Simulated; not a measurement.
# Neighbours in PtGe, shell by shell

PtGe in the hexagonal space group P6₃mc, with a = 3.928 Å and c = 6.681 Å. The picture shows the structure after relaxing cell and atoms with PBE.

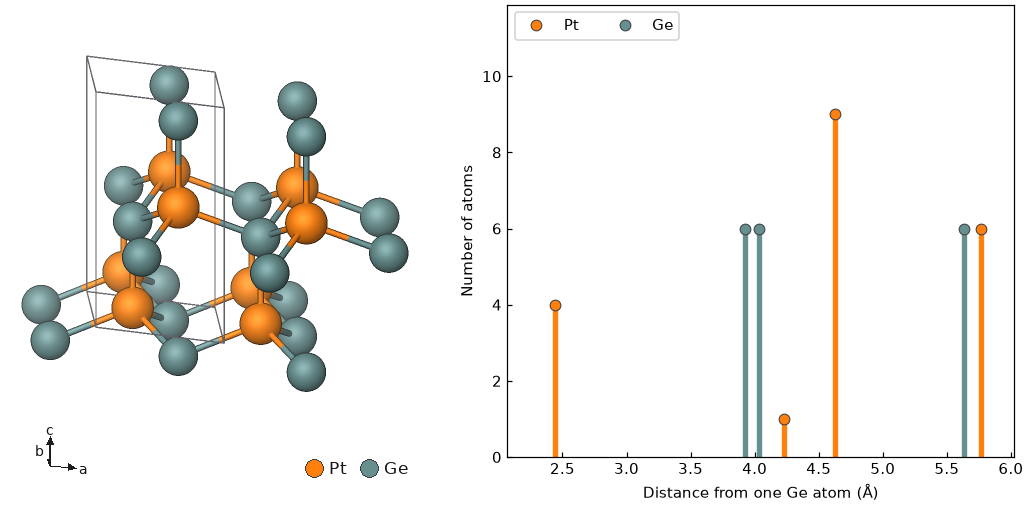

Counting outward from one Ge, the atoms come in shells: 4 Pt at 2.44 Å, 6 Ge at 3.93 Å, 6 Ge at 4.04 Å and 1 Pt at 4.23 Å. These are the distances at which a pair distribution function of the crystal peaks. The nearest other Ge atoms lie 3.93 Å away, 1.61 times as far as the first shell.

```
distance (Å)  element  atoms
       2.440       Pt      4
       3.928       Ge      6
       4.038       Ge      6
       4.226       Pt      1
       4.629       Pt      9
       5.633       Ge      6
       5.770       Pt      6
```

This arrangement was built for the calculation; it isn't taken from a measured crystal.

Run time: 23 s on 4 threads of Arm Neoverse V1, shared host (cell relaxation, PBE, GePt, 4 atoms, k-mesh 12×12×6, cutoff 420 eV).
